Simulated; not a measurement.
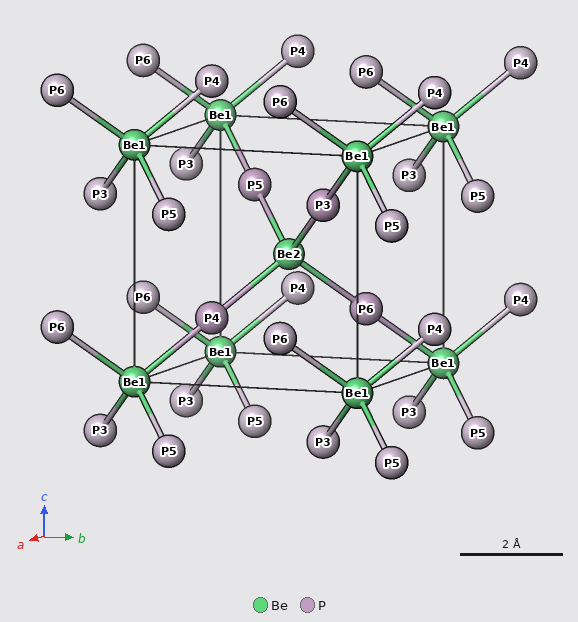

*The input geometry (ball-and-stick view of the cell of the calculation, seen slightly off an axis; neighbours outside the cell are drawn fainter; atoms are numbered from 1 in the order of the input).*

BeP₂: single-point calculation

The run: single-point calculation of BeP₂ (Pn-3m, 6 atoms in the cell). Method and program: DFT, PBE, plane waves, PAW, no spin polarisation.

The structure was made by a generator, so it may or may not be a known phase. Figures and captions count atoms from 1; the log counts them from 0 in places.

## The input
```yaml
crystal:
  lattice:
    - [4.6926484555, 0.0, 0.0]
    - [0.0, 4.6926484555, 0.0]
    - [0.0, 0.0, 4.6926484555]
  atoms:
    - { symbol: Be, position: [0.0, 0.0, 0.0] }
    - { symbol: Be, position: [0.5, 0.5, 0.5] }
    - { symbol: P, position: [0.75, 0.75, 0.75] }
    - { symbol: P, position: [0.75, 0.25, 0.25] }
    - { symbol: P, position: [0.25, 0.25, 0.75] }
    - { symbol: P, position: [0.25, 0.75, 0.25] }
basis:
  ecutwfc: 420
kpoints:
  mp_grid: { grid: [8, 8, 8] }
hamiltonian:
  xc: pbe
scf:
  occupations: { method: gaussian, width: 0.1 }
  mixing: { preconditioner: kerker_dos }
  algorithm: direct_min
output:
  forces: true
  eigenvalues: true
  stress: true
```

Hardware: 1 thread of Arm Neoverse V2, 24 GiB of memory available, shared host.

Command:
```bash
dft run input.yaml --threads 1 --pin off --max-ram 2560MiB --backend cpu --events-out ev --progress --plain --runs-dir out
```

## The program's output
```
Engine: dft, aarch64-unknown-linux-gnu
Pseudopotentials: kind: paw
Pseudopotential: Be, paw, valence charge 2, recommended cutoff 420 eV (normal), Be.paw
Pseudopotential: P, paw, valence charge 5, recommended cutoff 420 eV (normal), P.paw
Functional definition: PBE
  parameter kappa = 0.804
  parameter beta = 0.06672455060314922
  exchange = pbe_x(kappa = kappa, mu = beta*pi^2/3)
  correlation = pbe_c(beta = beta)
Crystal: 6 atoms, lattice volume = 103.337 Å³
Basis set: ecut = 420 eV, 2007 PW (Γ), exchange–correlation on 64×64×64 points (8 copies of the dense FFT grid, shifted against one another)
Bands: 18, of which v1, the nominal top of the filled ones, is band 12 counted from 1 (11 counted from 0)
Symmetry: 48 space group operations
Space group: Pn-3m (ITA 224), of the structure as read, at distance tolerance 4.7e-5 Å
k-points: 35 of 512
Non-local potential: Be, projectors of the file, l = 0: 2, l = 1: 2, l = 2: 1
Non-local potential: P, projectors of the file, l = 0: 2, l = 1: 2, l = 2: 2
PAW form: soft (Blöchl's): semilocal exchange-correlation on the pseudo side does not see the compensation charge
PAW one-centre angular grid: Be, 110 points (default); XC on 64 Gauss nodes
PAW one-centre angular grid: P, 110 points (default); XC on 64 Gauss nodes
Initial density: superposition of atomic densities (neutral atoms: chi_scale 0, normalization atom), corrected by the library's trained network
Initial wavefunctions: pseudopotential atomic-orbital guess
Functional: x = pbe(κ = 0.804, μ = 0.2195149727645171), c = pbe(β = 0.06672455060314922)
SCF iter   1: F=—  HF=-3203.991466 eV  |F-HF|=—  |Δ(HF+E_count)|=         —  Δρ=3.60e-3  dr2=1.45e-2  ethr=1.77e-3  ⟨swp⟩=10.3  Hψ=3168  notcnv=0
SCF iter   2: F=—  HF=-3203.989510 eV  |F-HF|=—  |Δ(HF+E_count)|=   1.96e-3  Δρ=1.02e-3  dr2=2.14e-3  ethr=6.04e-5  ⟨swp⟩=3.4  Hψ=1571  notcnv=0  defer=3
iter 3 solved again at ethr=1.26e-8 eV; its pass at ethr=8.90e-6 eV (dr2=3.03e-6 eV) is discarded
SCF iter   3: F=—  HF=-3203.988654 eV  |F-HF|=—  |Δ(HF+E_count)|=   8.56e-4  Δρ=7.01e-5  dr2=5.53e-6  ethr=1.26e-8  ⟨swp⟩=4.2  Hψ=2961  notcnv=0  defer=1
eigensolver tolerance schedule calibrated: the retry pair's looser diagonalisation under-reported the residual by θ = 0.45 (0.16/decade); ethr = c·dr2/N_el runs at the constant in force after the calibration composes with the one it found (an armed cap, an earlier calibration), c = 4.0e-2
SCF iter   4: F=—  HF=-3203.988654 eV  |F-HF|=—  |Δ(HF+E_count)|=   1.08e-7  Δρ=1.44e-5  dr2=2.58e-7  ethr=9.12e-9  ⟨swp⟩=3.0  Hψ=1512  notcnv=0  defer=1
SCF iter   5: F=-3203.988654 eV  HF=-3203.988654 eV  |F-HF|=8.73e-11  |Δ(HF+E_count)|=   1.06e-7  Δρ=6.18e-7  dr2=4.88e-10  ethr=4.25e-10  ⟨swp⟩=3.0  Hψ=1230  notcnv=0
the search or the solves at the SCF's close seem to have found levels that the self-consistency loop had missed (the run counts 2). By its estimate they hold under 1e-12 electrons; where the run keeps them, the occupations were computed again with them
SCF 1 converged in 5 iterations: F = -3203.988654 eV  dr2 = 4.88e-10
  Residual-converged pass: ⟨swp⟩=3.3  Hψ=1371  notcnv=0  max |occ|·‖R‖ = 6.5e-6 eV (tolerance 6.7e-6 eV)  dr2=6.06e-10  dr2_onsite=2.09e-11  max |Δocc| = 6.1e-9
  greatest PAW one-centre occupation: 0.828 electrons in one spin orbital (limit 2), on the P atom at site 5 (counted from 0), in its partial waves of l = 0
SCF converged after 5 iterations
Stability not checked: this state was not tested for a lower state beside it, because a direct minimisation reached the state, and no test of it is asked (direct_minimisation; see scf.lower_state_search)
Free energy (F): -3203.988654 eV
Harris-Foulkes:  -3203.988654 eV  (|F-HF|=8.73e-11)
Internal energy: -3203.969165 eV  (E = F + TS)
E sigma→0 (E₀):  -3203.978909 eV
Entropy (-TS):   -0.019489 eV (-3.248 meV/atom)
Fermi energy:    5.601013 eV
--- Per-component energies (eV) ---
  E_band       = 10.731355
  E_kinetic    = 310.851722
  E_local      = -239.666506  (includes V_loc(G=0)·N_el)
  E_nonlocal   = 146.420599
  E_hartree    = 50.747844
  E_xc         = -278.234222
  E_vxc        = -275.067491  (∫ρ·V_xc dr)
  E_paw        = -2396.759339  (= ΣΔE_a)
  E_vpaw       = -33.302835  (= ΣTr[D̂ρ^β])
  E_aug_tail   = 0.000011  (compensation charges beyond the density's cutoff)
  E_ewald      = -797.329273
  E_smearing   = -0.019489  (= −TS)
  E_closure    = 0.000000  (closes the sum)
  Σ components = -3203.988654   (vs F -3203.988654, Δ=0.00e0)
--- Forces (eV/Å), atoms counted from 1 ---
  atom   1  Be     0.00000000    -0.00000000     0.00000000
  atom   2  Be     0.00000000     0.00000000    -0.00000000
  atom   3  P      0.00000000    -0.00000000     0.00000000
  atom   4  P      0.00000000    -0.00000000     0.00000000
  atom   5  P      0.00000000    -0.00000000     0.00000000
  atom   6  P      0.00000000    -0.00000000    -0.00000000
  max |Σ_I F_I| component: 2.31e-18 eV/Å
--- Stress (GPa, compression-positive) ---
        0.043416       0.000000       0.000000
       -0.000000       0.043416       0.000000
        0.000000       0.000000       0.043416
  P = ⅓ Tr σ = 0.0434 GPa (0.434 kbar)
--- Band table (eV; the first three rows and the last of 35) ---
  k-point 0: bands = ["-6.9255", "-3.3903", "-3.3903", "-3.3903", "-0.2571", "1.8045", "1.8045", "3.0798", "3.0798", "3.0798", "5.8236", "5.8236", "5.8236", "8.0923", "8.0923", "8.0923", "8.9087", "8.9087"]
  k-point 1: bands = ["-6.8437", "-3.6724", "-3.3709", "-3.3709", "-0.0774", "1.8944", "2.0658", "2.8907", "3.0253", "3.0253", "5.4888", "5.6921", "5.6921", "7.7814", "7.8221", "7.8221", "9.0531", "9.4058"]
  k-point 2: bands = ["-6.6004", "-4.3043", "-3.3227", "-3.3227", "0.3017", "2.1622", "2.4214", "2.7837", "2.8703", "2.8703", "4.7499", "5.5672", "5.5672", "7.0018", "7.2551", "7.2551", "9.4633", "9.7895"]
  k-point 34: bands = ["-4.6424", "-4.2386", "-4.2386", "-4.2386", "-0.8541", "0.3147", "0.3147", "0.3147", "5.5705", "5.5705", "5.5705", "7.3873", "7.3873", "7.6817", "7.6817", "7.6817", "10.5896", "10.5896"]
```

## Key numbers

```json
{"quantity": "outcome", "value": "converged"}
{"quantity": "space group (tolerance 0.01 Å)", "value": "Pn-3m (224)"}
{"quantity": "electrons treated", "value": "24"}
{"quantity": "free energy", "value": "−3203.9887 eV"}
{"quantity": "Fermi energy", "value": "5.601 eV"}
{"quantity": "gap on the k-point mesh", "value": "none (metallic)"}
{"quantity": "pressure", "value": "0.04 GPa"}
{"quantity": "largest force (length of the vector)", "value": "under 0.001 eV/Å"}
{"quantity": "wall time", "value": "9.1 s"}
{"quantity": "peak memory", "value": "0.39 GiB"}
```

Settings chosen away from the usual ones: scf.mixing.preconditioner set to kerker_dos; scf.algorithm set to direct_min.
